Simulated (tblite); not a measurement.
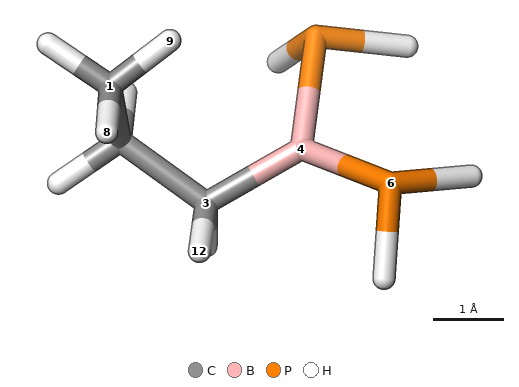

The input geometry (stick view, seen at a tilt; atoms are numbered from 1 in the order of the input). Bond lengths as drawn: B–C 1.59 Å, B–P 1.88 to 1.89 Å, C–C 1.52 to 1.53 Å, C–H 1.09 to 1.10 Å and H–P 1.38 Å.

**Frequency calculation, with input and output: C₃H₁₁BP₂**

The run: frequency calculation of C₃H₁₁BP₂, SMILES CCCB(P)P. Method and program: GFN2-xTB harmonic vibrations, gas phase (tblite 0.8.0).

It belongs to a series of runs on one base structure; here: H on B replaced by nPr.

The program's output:
```
mode    cm-1     km/mol
  1      21.7      0.52
  2      95.0      0.94
  3     136.5      1.20
  4     164.5      2.61
  5     180.4      2.00
  6     213.0      2.73
  7     219.5      3.09
  8     273.4      3.74
  9     324.5      6.27
 10     416.6      3.86
 11     469.2      6.33
 12     552.4    115.27
 13     672.1     15.04
 14     698.5      2.29
 15     730.8     13.72
 16     766.8     35.19
 17     824.6     14.58
 18     888.8     58.55
 19     928.7      5.24
 20    1010.3     32.63
 21    1032.1     14.78
 22    1088.7     45.25
 23    1115.5     32.25
 24    1121.7     15.88
 25    1142.2     25.15
 26    1185.5     11.28
 27    1245.8      3.45
 28    1313.3      4.64
 29    1340.1      2.74
 30    1415.7      3.55
 31    1469.8      2.73
 32    1488.2      0.20
 33    1497.7      2.44
 34    1500.7      2.49
 35    2313.2    150.26
 36    2315.4     29.58
 37    2393.1     83.79
 38    2404.4    176.28
 39    2913.4     28.88
 40    2937.6     14.04
 41    2946.1     75.37
 42    2964.9     39.51
 43    3012.9     59.86
 44    3029.9     36.36
 45    3036.0     34.10
```

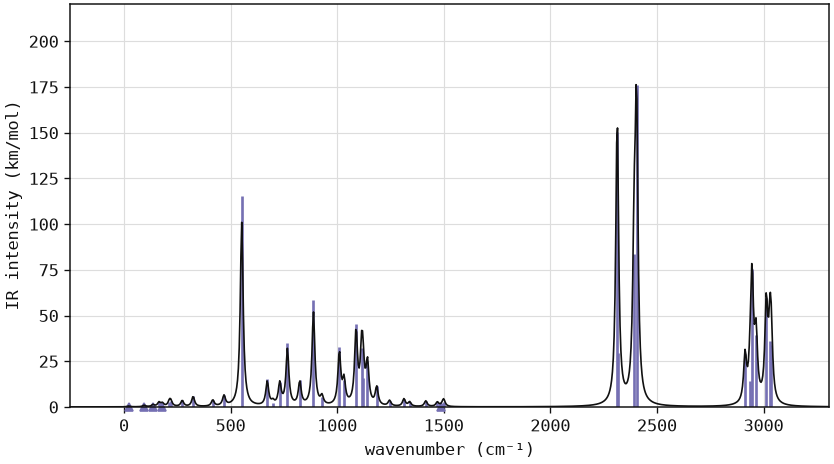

Harmonic infrared spectrum, unscaled: sticks (degenerate modes added up, dark ones marked on the axis) with a Lorentzian envelope of 16 cm⁻¹ full width, scaled to the tallest stick. 45 modes from 22 to 3036 cm⁻¹, none imaginary. The strongest line is at 2404 cm⁻¹ (176 km/mol).

The run was set up as follows.

Input file:
```
{"job": {"kind": "ir", "xc": "GFN2-xTB", "basis": "xTB"}, "charge": 0, "multiplicity": 1}
C      2.097407     0.121399     0.437661
C      1.242930    -0.993629    -0.150366
C      0.044712    -0.426156    -0.923830
B     -1.004842     0.353480    -0.026962
P     -1.391109    -0.234172     1.724531
P     -1.594160     2.055899    -0.579446
H      2.961849    -0.288437     0.955111
H      2.448370     0.787750    -0.347716
H      1.513723     0.707133     1.147034
H      0.881554    -1.634147     0.660264
H      1.853360    -1.609029    -0.816168
H      0.422039     0.200216    -1.739723
H     -0.474004    -1.262970    -1.407262
H     -2.748536     0.028916     1.766004
H     -1.548724    -1.584725     1.480021
H     -2.938468     1.986574    -0.263409
H     -1.773098     1.803926    -1.925654
```

The first line tells a small driver script what to run in tblite; the rest is the geometry in Å.

Launched with:
```bash
OMP_NUM_THREADS=1 python <driver script> task.json out
```

Key numbers:

| quantity | value |
| --- | --- |
| outcome | converged |
| total energy | −497.0894 eV |
| zero-point energy | 82.6450 kcal/mol |
| hardware | 1 CPU thread, shared host |
| wall time | 1.7 s |
| peak memory | 0.18 GiB |

Hardware used: one thread of Intel Xeon at 2.5 GHz. The machine was shared with other jobs.
